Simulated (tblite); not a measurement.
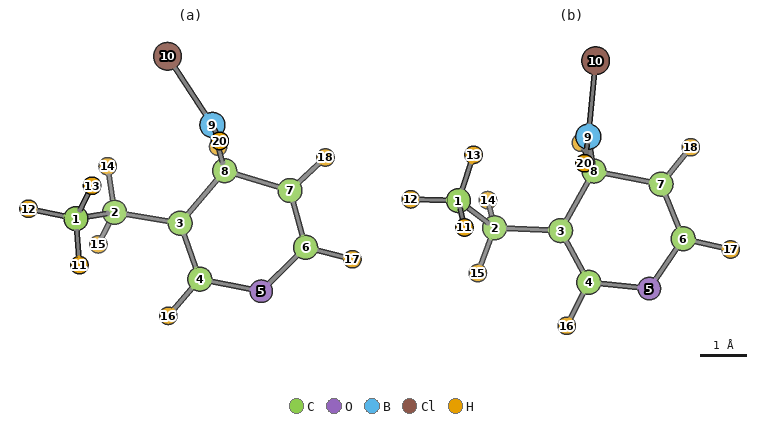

The structure of C₇H₁₀BClO before (left) and after (right) a relaxation, at one scale.

A ball-and-stick model, seen face on.

Method: tblite 0.8.0, GFN2-xTB geometry optimisation, gas phase. 

**What changed between the two?**

The Cl atom moves most after the best rigid fit: 1.25 Å. By element the largest moves are Cl 1.25 Å, H 1.00 Å, C 0.44 Å, B 0.43 Å, O 0.17 Å. Some distances before and after: B–Cl 1.843 → 1.694 Å, C–O 1.394 → 1.360 Å, C–H 1.116 → 1.093 Å, C–C 1.346 → 1.326 Å. Among the angles between lasting bonds that change: O–C–H 120.0° → 111.3°, O–C–H 118.9° → 110.8°, C–O–C 122.6° → 115.0°. Among other motions, torsion angles change about C–C by about 40°. After 140 geometry steps the energy has fallen by 0.635 eV. Cost: 1.1 s on 1 thread of Arm Neoverse V2, on a shared host.
